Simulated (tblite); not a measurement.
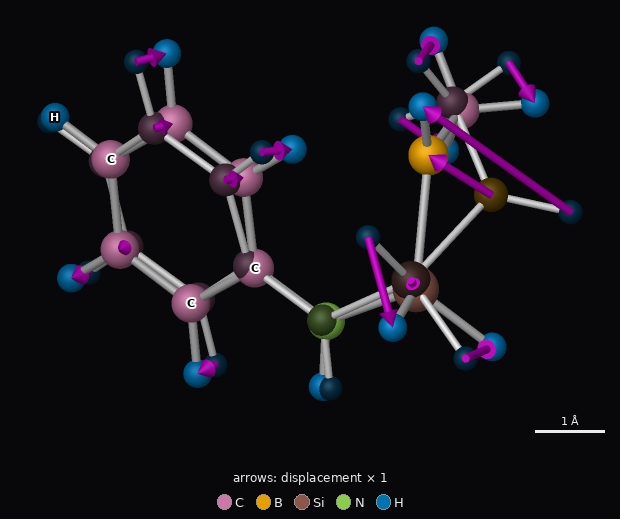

A relaxation of C₇H₁₂BNSi. The starting structure is drawn faded, the final one solid; purple arrows show the displacements, at their true length. The two geometries are superimposed by the best rigid fit.

The picture is a ball-and-stick view, seen at a tilt.

All numbers below come from tblite 0.8.0, GFN2-xTB geometry optimisation, gas phase. 

> What happened in the run?

The atom that moves furthest after the best rigid fit is an H atom (3.10 Å). Largest moves by element: H 3.10 Å, B 1.24 Å, C 0.32 Å, Si 0.23 Å, N 0.12 Å. Among the contacts that change: C–N 1.432 → 1.371 Å, N–Si 1.810 → 1.752 Å, H–N 1.044 → 1.009 Å, C–H 1.121 → 1.089 Å. Among the angles between lasting bonds that change: B–Si–H 108.6° → 118.1°, N–Si–H 109.2° → 102.0°, B–Si–H 111.3° → 117.8°. Among other motions, torsion angles change about B–Si by about 120°, B–C by about 85°, N–Si by about 45°. Over 244 geometry steps the energy falls by 11.1 kcal/mol. The run took 3.9 s on 1 thread of Arm Neoverse N1, on a shared host.
